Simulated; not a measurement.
# 1T-GeF₂ monolayer: electron bands in an electric field

1T-GeF₂ monolayer; a = 3.564 Å in the plane. An r²SCAN calculation by the program (a plane-wave cutoff of 500 eV and 24 × 24 × 1 k-points). The field stands at right angles to the layer. Each panel has its zero at its own valence-band top.

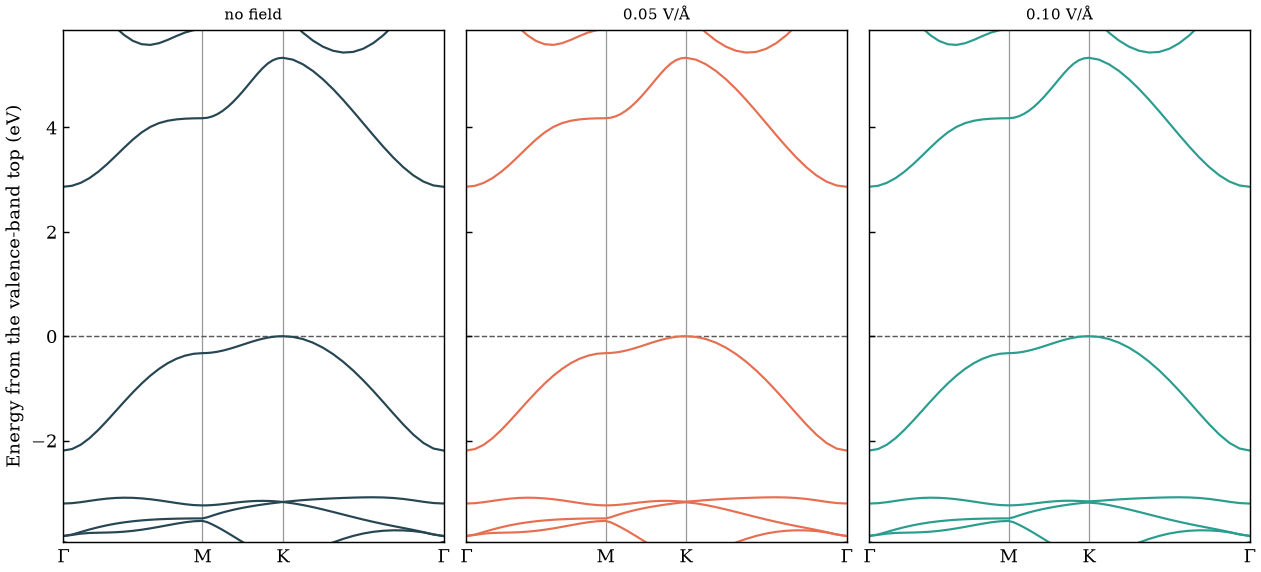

| field | gap on the path (eV) | smallest vertical gap (eV) | valence top | conduction bottom |
| --- | --- | --- | --- | --- |
| no field | 2.86 | 4.50 | K | Γ |
| 0.05 V/Å | 2.86 | 4.50 | K | Γ |
| 0.10 V/Å | 2.86 | 4.50 | K | Γ |

The gap on this path changes by less than 0.01 eV. Spin–orbit coupling isn't included.

Run times and hardware (r2SCAN-D4, GeF2, 3 atoms, k-mesh 24×24×1, cutoff 500 eV), all on 4 threads of Arm Neoverse V1, shared host:

| run | runs | wall time |
| --- | --- | --- |
| SCF, bands and DOS | 1 | 25 s |
| SCF and bands | 2 | 21 s each |
